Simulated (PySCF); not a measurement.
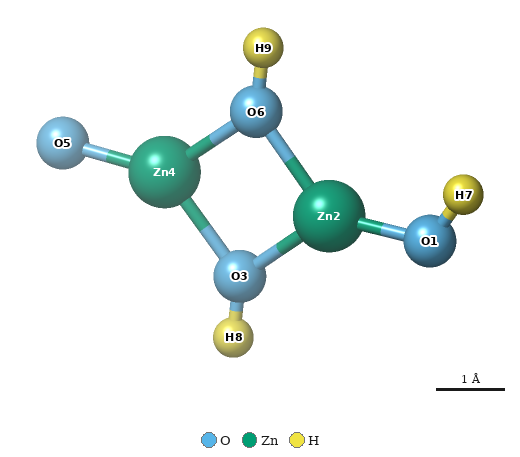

Fig. 1: The starting structure (ball-and-stick view, seen at a tilt; atoms are numbered from 1 in the order of the input). Sticks mark near contacts. Bond lengths as drawn: H–O 0.94 to 0.98 Å and O–Zn 1.70 to 1.91 Å.

# Zn2H3O4: geometry relaxation

Zn2H3O4, multiplicity 2, computed with PBE0-D3(BJ)/def2-SVP geometry optimisation, gas phase (PySCF 2.14.0).

**The input**
```
{"job": {"xc": "PBE0", "basis": "def2-SVP", "d3": "d3bj", "grid": 2, "kind": "geom", "shake": 0.01}, "charge": 0, "multiplicity": 2}
O      1.092339     2.058805    -1.318573
Zn     0.340591     0.735346    -0.553052
O     -0.789730    -0.675092    -1.021490
Zn    -0.742040    -1.426160     0.730156
O     -1.443450    -2.753642     1.551786
O      0.356662     0.021490     1.199624
H      1.651123     2.654543    -0.809501
H     -1.136065    -0.945941    -1.853200
H      0.714819     0.307503     2.065702
```

The first line tells a small driver script what to run in PySCF; the rest is the geometry in Å.

Machine: 1 CPU thread, shared host.

Command:
```bash
OMP_NUM_THREADS=1 python <driver script> task.json out
```

**Output**
```
step   0  E = -3859.95438314  max force = 0.040855
step   1  E = -3859.96700070  max force = 0.021470
step   2  E = -3859.96897387  max force = 0.010621
step   3  E = -3859.96967067  max force = 0.002105
step   4  E = -3859.96971821  max force = 0.001131
step   5  E = -3859.96975578  max force = 0.001013
step   6  E = -3859.96976742  max force = 0.000899
step   7  E = -3859.96978399  max force = 0.000987
step   8  E = -3859.96979493  max force = 0.000847
step   9  E = -3859.96980741  max force = 0.000584
step  10  E = -3859.96981455  max force = 0.000602
step  11  E = -3859.96982228  max force = 0.000287
optimisation converged
```

**Trajectory as extended XYZ (Å, eV, eV/Å), 11 of the 12 frames kept, from step=0 to step=11**
```
9
Properties=species:S:1:pos:R:3:forces:R:3 step=0 energy=-105034.70874
O     1.0923    2.0588   -1.3186    1.1773   2.0778  -1.2020
Zn    0.3406    0.7353   -0.5531   -0.2479  -0.4218   0.4071
O    -0.7897   -0.6751   -1.0215    0.1308  -0.0372   0.7987
Zn   -0.7420   -1.4262    0.7302    0.4325   1.0197  -0.7993
O    -1.4434   -2.7536    1.5518   -1.1051  -2.1008   1.2485
O     0.3567    0.0215    1.1996    0.5308   0.3003   1.4671
H     1.6511    2.6545   -0.8095   -0.1259  -0.1651  -0.0429
H    -1.1361   -0.9459   -1.8532   -0.3657  -0.3250  -0.8270
H     0.7148    0.3075    2.0657   -0.4269  -0.3479  -1.0502
9
Properties=species:S:1:pos:R:3:forces:R:3 step=1 energy=-105035.05208
O     1.1616    2.1860   -1.4087   -0.4457  -0.6286   0.0409
Zn    0.3690    0.7747   -0.5533    0.6739   1.1040  -0.4241
O    -0.7878   -0.6827   -0.9925    0.1139   0.1004   0.0895
Zn   -0.7704   -1.4647    0.7494   -0.5690  -0.9483   0.5786
O    -1.5406   -2.9071    1.6222    0.2566   0.4630  -0.3049
O     0.3473    0.0010    1.2207   -0.1178  -0.0736  -0.3342
H     1.7142    2.7632   -0.8782    0.0134  -0.0599   0.2088
H    -1.1400   -0.9633   -1.8367   -0.0279  -0.0420  -0.0413
H     0.6911    0.2699    2.0685    0.1027   0.0849   0.1865
9
Properties=species:S:1:pos:R:3:forces:R:3 step=2 energy=-105035.10577
O     1.1584    2.1784   -1.4231   -0.1690  -0.2227  -0.0081
Zn    0.3834    0.7942   -0.5589    0.3593   0.5461  -0.1655
O    -0.7743   -0.6708   -0.9800    0.0261  -0.0015   0.0049
Zn   -0.7869   -1.4757    0.7574   -0.3391  -0.5245   0.3263
O    -1.5507   -2.9010    1.6256    0.1345   0.2440  -0.1745
O     0.3417   -0.0024    1.2067   -0.0093   0.0041  -0.0390
H     1.7064    2.7391   -0.8678    0.0018  -0.0306   0.0832
H    -1.1244   -0.9522   -1.8259   -0.0170  -0.0260  -0.0019
H     0.6907    0.2672    2.0573    0.0128   0.0112  -0.0253
9
Properties=species:S:1:pos:R:3:forces:R:3 step=3 energy=-105035.12473
O     1.1661    2.1735   -1.4399    0.0549   0.1083  -0.0564
Zn    0.4049    0.8160   -0.5602    0.0200  -0.0467   0.0887
O    -0.7602   -0.6601   -0.9647   -0.0195  -0.0505  -0.0432
Zn   -0.8130   -1.4875    0.7685   -0.0504  -0.0116   0.0179
O    -1.5772   -2.8937    1.6248   -0.0130  -0.0192  -0.0074
O     0.3339   -0.0084    1.1959   -0.0043   0.0072   0.0033
H     1.7096    2.7220   -0.8662    0.0061   0.0115  -0.0200
H    -1.1081   -0.9440   -1.8114   -0.0141  -0.0120   0.0106
H     0.6882    0.2591    2.0447    0.0201   0.0130   0.0065
9
Properties=species:S:1:pos:R:3:forces:R:3 step=4 energy=-105035.12603
O     1.1747    2.1727   -1.4427    0.0197   0.0486  -0.0242
Zn    0.4110    0.8165   -0.5564    0.0264  -0.0315   0.0582
O    -0.7594   -0.6600   -0.9638    0.0017  -0.0262  -0.0213
Zn   -0.8213   -1.4867    0.7702   -0.0273   0.0205  -0.0014
O    -1.5930   -2.8917    1.6210   -0.0145  -0.0201  -0.0019
O     0.3323   -0.0104    1.1988   -0.0047   0.0091   0.0089
H     1.7191    2.7250   -0.8735    0.0022   0.0030  -0.0125
H    -1.1073   -0.9447   -1.8102   -0.0121  -0.0075   0.0094
H     0.6882    0.2562    2.0478    0.0087   0.0041  -0.0152
9
Properties=species:S:1:pos:R:3:forces:R:3 step=6 energy=-105035.12737
O     1.2121    2.1538   -1.4513   -0.0379  -0.0462   0.0288
Zn    0.4383    0.8120   -0.5412    0.0223  -0.0141  -0.0199
O    -0.7533   -0.6549   -0.9610    0.0310   0.0122   0.0132
Zn   -0.8565   -1.4730    0.7744    0.0079   0.0451  -0.0218
O    -1.6643   -2.8699    1.6057   -0.0046   0.0003   0.0040
O     0.3254   -0.0156    1.2097   -0.0152   0.0049  -0.0033
H     1.7587    2.7177   -0.8961    0.0018  -0.0051   0.0051
H    -1.1029   -0.9403   -1.8065   -0.0069   0.0067   0.0012
H     0.6869    0.2472    2.0576    0.0016  -0.0037  -0.0072
9
Properties=species:S:1:pos:R:3:forces:R:3 step=7 energy=-105035.12782
O     1.2487    2.1247   -1.4566   -0.0285  -0.0323   0.0296
Zn    0.4636    0.8011   -0.5312    0.0079  -0.0135  -0.0507
O    -0.7480   -0.6483   -0.9608    0.0246   0.0097   0.0145
Zn   -0.8880   -1.4527    0.7761    0.0024   0.0116  -0.0065
O    -1.7311   -2.8366    1.5958    0.0088   0.0172   0.0042
O     0.3190   -0.0172    1.2180   -0.0109   0.0071   0.0074
H     1.7966    2.6951   -0.9094    0.0026  -0.0055   0.0057
H    -1.1010   -0.9315   -1.8056   -0.0031   0.0150  -0.0038
H     0.6845    0.2423    2.0651   -0.0037  -0.0094  -0.0003
9
Properties=species:S:1:pos:R:3:forces:R:3 step=8 energy=-105035.12811
O     1.2637    2.1108   -1.4581   -0.0102  -0.0042   0.0159
Zn    0.4724    0.7943   -0.5311    0.0023  -0.0138  -0.0435
O    -0.7470   -0.6461   -0.9617    0.0138  -0.0014   0.0066
Zn   -0.8992   -1.4431    0.7766   -0.0071  -0.0066   0.0041
O    -1.7543   -2.8193    1.5971    0.0114   0.0173   0.0040
O     0.3165   -0.0163    1.2196   -0.0073   0.0075   0.0111
H     1.8119    2.6813   -0.9112    0.0031  -0.0044   0.0024
H    -1.1024   -0.9269   -1.8063   -0.0026   0.0150  -0.0041
H     0.6827    0.2422    2.0665   -0.0033  -0.0094   0.0035
9
Properties=species:S:1:pos:R:3:forces:R:3 step=9 energy=-105035.12845
O     1.2797    2.0966   -1.4590    0.0125   0.0300  -0.0057
Zn    0.4792    0.7853   -0.5366   -0.0007  -0.0112  -0.0171
O    -0.7481   -0.6452   -0.9638   -0.0005  -0.0180  -0.0051
Zn   -0.9090   -1.4333    0.7774   -0.0159  -0.0169   0.0138
O    -1.7722   -2.7986    1.6065    0.0075   0.0079   0.0020
O     0.3138   -0.0138    1.2185   -0.0026   0.0075   0.0106
H     1.8282    2.6637   -0.9090    0.0038  -0.0027  -0.0018
H    -1.1074   -0.9218   -1.8080   -0.0037   0.0104  -0.0025
H     0.6800    0.2441    2.0655   -0.0005  -0.0070   0.0057
9
Properties=species:S:1:pos:R:3:forces:R:3 step=10 energy=-105035.12865
O     1.2893    2.0909   -1.4594    0.0134   0.0310  -0.0102
Zn    0.4824    0.7805   -0.5416   -0.0003  -0.0065  -0.0036
O    -0.7496   -0.6457   -0.9651   -0.0016  -0.0197  -0.0077
Zn   -0.9145   -1.4288    0.7783   -0.0130  -0.0097   0.0115
O    -1.7805   -2.7876    1.6140    0.0030  -0.0007   0.0021
O     0.3120   -0.0123    1.2169   -0.0019   0.0062   0.0060
H     1.8387    2.6544   -0.9066    0.0039  -0.0025  -0.0017
H    -1.1117   -0.9195   -1.8091   -0.0045   0.0071  -0.0006
H     0.6782    0.2451    2.0640    0.0011  -0.0051   0.0043
9
Properties=species:S:1:pos:R:3:forces:R:3 step=11 energy=-105035.12886
O     1.3003    2.0869   -1.4595    0.0030   0.0148  -0.0068
Zn    0.4854    0.7762   -0.5477    0.0009   0.0002   0.0058
O    -0.7518   -0.6469   -0.9667    0.0041  -0.0130  -0.0058
Zn   -0.9208   -1.4248    0.7794   -0.0046   0.0047   0.0042
O    -1.7886   -2.7771    1.6228   -0.0015  -0.0083   0.0012
O     0.3098   -0.0107    1.2144   -0.0029   0.0039  -0.0010
H     1.8514    2.6451   -0.9030    0.0036  -0.0028   0.0001
H    -1.1175   -0.9174   -1.8103   -0.0054   0.0033   0.0014
H     0.6762    0.2455    2.0619    0.0027  -0.0027   0.0009
```

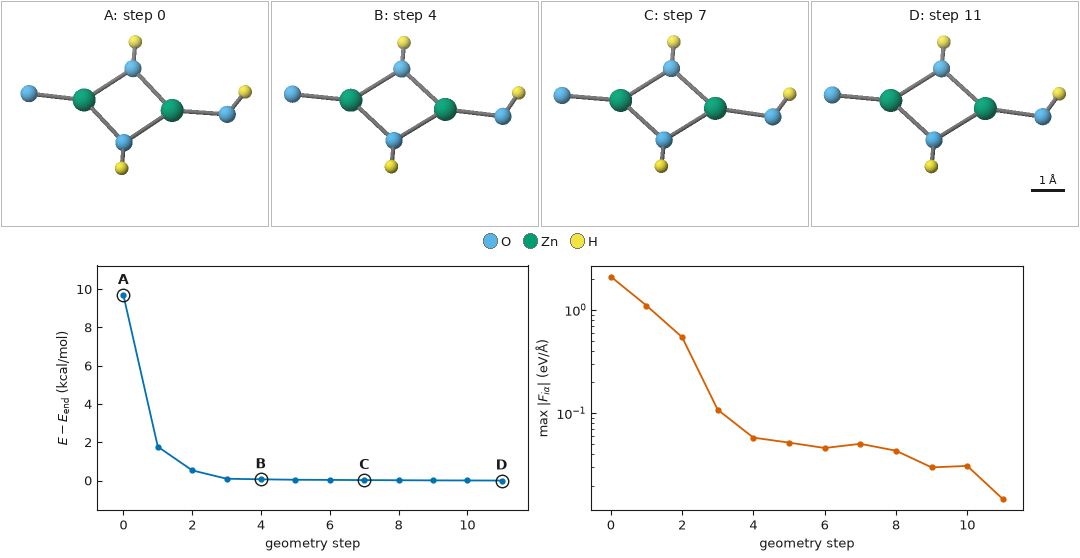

Fig. 2: Frames of the relaxation (ball-and-stick view, seen at a tilt) above the curves, on which the letters mark them (steps are counted from 0).

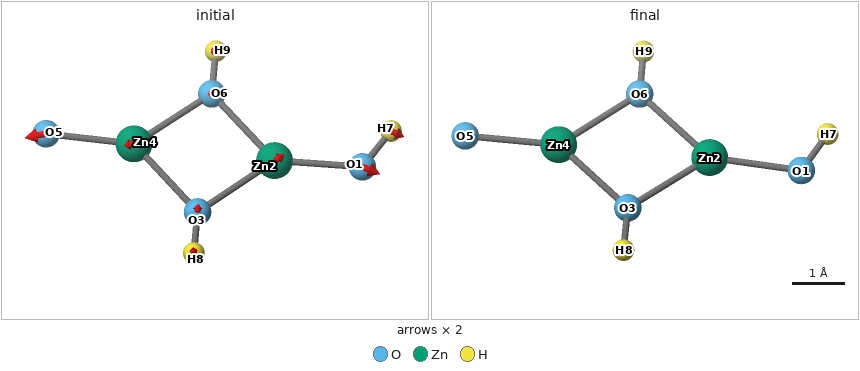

Fig. 3: Before (left) and after (right) the relaxation, at one scale (ball-and-stick view, seen at a tilt). The red arrows give the displacements, magnified 2 times. The atom that moves furthest after the best rigid fit is O5 (0.21 Å). Largest moves by element: O 0.21 Å, H 0.14 Å, Zn 0.11 Å. Distances before and after: Zn4–O5 1.712 → 1.815 Å, O1–Zn2 1.704 → 1.793 Å, Zn2–O3 1.867 → 1.932 Å, Zn4–O6 1.877 → 1.924 Å. Among the angles that change: O1–Zn2–O6 134.9° → 143.2°, Zn2–O1–H7 120.0° → 113.0°, O3–Zn2–O6 87.3° → 80.8°. Over 11 geometry steps the energy falls by 9.69 kcal/mol. The largest force component goes from 2.1 to 0.015 eV/Å. (Atoms are counted from 1 in the order of the input.)

**Results in brief**

```csv
quantity,value
outcome,converged
total energy,−3859.969822 hartree
⟨S²⟩,0.754
dipole moment,1.84 D
point group,Cs
wall time,4.7 min
peak memory,0.68 GiB
```

Hardware used: one thread of Intel Xeon Platinum 8375C. The machine was shared with other jobs.
